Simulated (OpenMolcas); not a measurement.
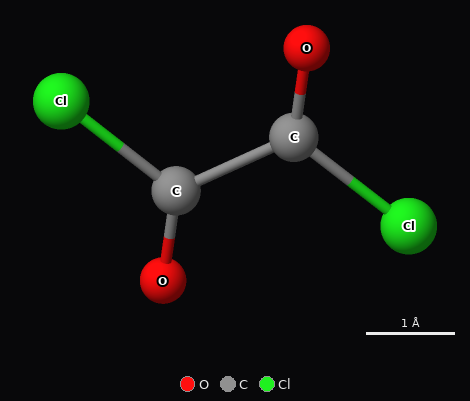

*The structure as given in the input (ball-and-stick view, seen at a tilt).*

Run report: C2Cl2O2, single-point calculation (part 1 of 3)

- system: C2Cl2O2 (oxalyl chloride), SMILES O=C(Cl)C(=O)Cl
- method: CASSCF/ANO-XS-VDZP, DKH2 (OpenMolcas 26.06)

The geometry comes from this level: GFN2-xTB.

The program's output
```
--- Start Module: gateway ---

                                              &GATEWAY

                       available to each process: 1.9 GB of memory, 1 thread

++    Symmetry information:
      ---------------------

                    Character Table for C1

                             E
                    a        1  x, y, xy, Rz, z, xz, Ry, yz, Rx, I
--

++    Basis set information:
      ----------------------

      Basis set label: O.ANO-XS...2S1P.

      Electronic valence basis set:
      ------------------
      Associated Effective Charge   8.000000 au
      Associated Actual Charge      8.000000 au
      Nuclear Model: Finite nucleus - Gaussian distribution
        Gaussian exponent, Xi/bohr**(-2):  5.86314E+08

      Shell  nPrim  nBasis  Cartesian Spherical Contaminant
         s       8       2        X
         p       4       1        X

      Basis set label: C.ANO-XS...2S1P.

      Electronic valence basis set:
      ------------------
      Associated Effective Charge   6.000000 au
      Associated Actual Charge      6.000000 au
      Nuclear Model: Finite nucleus - Gaussian distribution
        Gaussian exponent, Xi/bohr**(-2):  6.80775E+08

      Shell  nPrim  nBasis  Cartesian Spherical Contaminant
         s       8       2        X
         p       4       1        X

      Basis set label: CL.ANO-XS...3S2P.

      Electronic valence basis set:
      ------------------
      Associated Effective Charge  17.000000 au
      Associated Actual Charge     17.000000 au
      Nuclear Model: Finite nucleus - Gaussian distribution
        Gaussian exponent, Xi/bohr**(-2):  3.84638E+08

      Shell  nPrim  nBasis  Cartesian Spherical Contaminant
         s      11       3        X
         p       7       2        X

      Basis set label: C.ANO-XS...2S1P.

      Electronic valence basis set:
      ------------------
      Associated Effective Charge   6.000000 au
      Associated Actual Charge      6.000000 au
      Nuclear Model: Finite nucleus - Gaussian distribution
        Gaussian exponent, Xi/bohr**(-2):  6.80775E+08

      Shell  nPrim  nBasis  Cartesian Spherical Contaminant
         s       8       2        X
         p       4       1        X

      Basis set label: O.ANO-XS...2S1P.

      Electronic valence basis set:
      ------------------
      Associated Effective Charge   8.000000 au
      Associated Actual Charge      8.000000 au
      Nuclear Model: Finite nucleus - Gaussian distribution
        Gaussian exponent, Xi/bohr**(-2):  5.86314E+08

      Shell  nPrim  nBasis  Cartesian Spherical Contaminant
         s       8       2        X
         p       4       1        X

      Basis set label: CL.ANO-XS...3S2P.

      Electronic valence basis set:
      ------------------
      Associated Effective Charge  17.000000 au
      Associated Actual Charge     17.000000 au
      Nuclear Model: Finite nucleus - Gaussian distribution
        Gaussian exponent, Xi/bohr**(-2):  3.84638E+08

      Shell  nPrim  nBasis  Cartesian Spherical Contaminant
         s      11       3        X
         p       7       2        X
--

++    Molecular structure info:
      -------------------------

                    ************************************************
                    **** Cartesian Coordinates / bohr, angstrom ****
                    ************************************************

     Center  Label                x              y              z                     x              y              z
        1      O1              -1.266457       0.112590      -3.048204             -0.670180       0.059580      -1.613040
        2      C2              -0.684138      -0.719400      -1.053598             -0.362030      -0.380690      -0.557540
        3      CL3             -1.292610      -3.799635      -0.128879             -0.684020      -2.010680      -0.068200
        4      C4               0.686915       0.718417       1.052143              0.363500       0.380170       0.556770
        5      O5               1.290910      -0.120432       3.037640              0.683120      -0.063730       1.607450
        6      CL6              1.265398       3.808460       0.140898              0.669620       2.015350       0.074560

                    ***************************************
                    *    InterNuclear Distances / bohr    *
                    ***************************************

               1 O1            2 C2            3 CL3           4 C4            5 O5            6 CL6
    1 O1       0.000000
    2 C2       2.238248        0.000000
    3 CL3      4.881459        3.273101        0.000000
    4 C4       4.582088        2.895039        5.072093        0.000000
    5 O5       6.605446        4.582336        5.498905        2.238454        0.000000
    6 CL6      5.499101        5.072378        8.031145        3.273129        4.881389        0.000000

                    *******************************************
                    *    InterNuclear Distances / angstrom    *
                    *******************************************

               1 O1            2 C2            3 CL3           4 C4            5 O5            6 CL6
    1 O1       0.000000
    2 C2       1.184430        0.000000
    3 CL3      2.583157        1.732050        0.000000
    4 C4       2.424737        1.531988        2.684036        0.000000
    5 O5       3.495452        2.424868        2.909895        1.184539        0.000000
    6 CL6      2.909999        2.684187        4.249899        1.732065        2.583120        0.000000

                    **************************************
                    *    Valence Bond Angles / degree    *
                    **************************************
                          Atom centers                 Phi
                      1 O1       2 C2       4 C4       125.93
                      2 C2       4 C4       5 O5       125.93

           ***************************************************************
           *              Valence Dihedral Angles / degree               *
           ***************************************************************
                    Atom centers                       Phi1     Phi2     Theta
           1 O1       2 C2       4 C4       5 O5        125.93   125.93  -179.23
--

            Nuclear Potential Energy            329.67810583 au

--- Stop Module: gateway /rc=_RC_ALL_IS_WELL_ ---

--- Start Module: seward ---

                                              &SEWARD

                       available to each process: 1.9 GB of memory, 1 thread

               SEWARD will generate:
                  Multipole Moment integrals up to order  2
                  Kinetic Energy integrals
                  Nuclear Attraction integrals (finite nuclei - Gaussian type)
                  One-Electron Hamiltonian integrals
                  Velocity integrals
                  Relativistic Douglas-Kroll-Hess integrals:
                    - Parametrization         : EXP
                    - DKH order of Hamiltonian: 2
                    - DKH order of Properties : 0
                         - multipole moment operators
                         - electric potential operators
                         - contact operators
                  Orbital angular momentum around ( -0.0042   0.0014   0.0019 )
                  Velocity quadrupole around ( -0.0042   0.0014   0.0019 )
                  Two-Electron Repulsion integrals

                   Integrals are discarded if absolute value <: 1.00E-14
                   Integral cutoff threshold is set to       <: 1.00E-16

            Nuclear Potential Energy            329.67810583 au

      Basis set specifications :
      Symmetry species         a
      Basis functions           38

--- Stop Module: seward /rc=_RC_ALL_IS_WELL_ ---

--- Start Module: rasscf ---

                                              &RASSCF

                       available to each process: 1.9 GB of memory, 1 thread

      Header of the ONEINT file:
      --------------------------

      OrdInt status: non-squared

      Cartesian coordinates in angstrom:
      -----------------------------------------------------
      No.  Label        X            Y            Z
      -----------------------------------------------------
       1   O1        -0.67018000   0.05958000  -1.61304000
       2   C2        -0.36203000  -0.38069000  -0.55754000
       3   CL3       -0.68402000  -2.01068000  -0.06820000
       4   C4         0.36350000   0.38017000   0.55677000
       5   O5         0.68312000  -0.06373000   1.60745000
       6   CL6        0.66962000   2.01535000   0.07456000
      -----------------------------------------------------
      Nuclear repulsion energy =  329.67810583

++    Wave function specifications:
      -----------------------------

      Number of closed shell electrons          54
      Number of electrons in active shells       8
      Max number of holes in RAS1 space          0
      Max nr of electrons in RAS3 space          0
      Number of inactive orbitals               27
      Number of active orbitals                  6
      Number of secondary orbitals               5
      Spin quantum number                      0.0
      State symmetry                             1
--

++    Orbital specifications:
      -----------------------

      Symmetry species                           1
                                                 a
      Frozen orbitals                            0
      Inactive orbitals                         27
      Active orbitals                            6
      RAS1 orbitals                              0
      RAS2 orbitals                              6
      RAS3 orbitals                              0
      Secondary orbitals                         5
      Deleted orbitals                           0
      Number of basis functions                 38
--

++    CI expansion specifications:
      ----------------------------

      Number of CSFs                           105
      Number of spin combinations              120
      Number of determinants                   225
      Number of root(s) required                 1
      Root chosen for geometry opt.              1
      CI root used                               1

      highest root included in the CI            1
      max. size of the explicit Hamiltonian    105
--

++    Optimization specifications:
      ----------------------------

      RASSCF algorithm: Conventional
      Maximum number of macro iterations       200
      Maximum number of SX iterations          100
      Threshold for RASSCF energy            1.000E-08
      Threshold for max MO rotation          1.000E-01
      Threshold for max BLB element          1.000E-04
      Level shift parameter                  5.000E-01
      Make Quasi-Newton update
--

      The MO-coefficients are taken from the file:
      step1.ScfOrb
      Title: SCF orbitals

      Total molecular charge    0.00

      Molecular orbitals exchanged:
        In symmetry  1 :  23  30
        In symmetry  1 :  25  31
        In symmetry  1 :  33  34

      ************************************************************************************************************************
      *                                            Wave function control section                                             *
      ************************************************************************************************************************

                                         RASSCF iterations: Energy and convergence statistics
                                         ----------------------------------------------------
```

The OpenMolcas run behind this (6 atoms in its input) took 10 s on one thread of Arm Neoverse V1. Command: `pymolcas step2.input > step2.log`. The host was shared, so the time is rough.
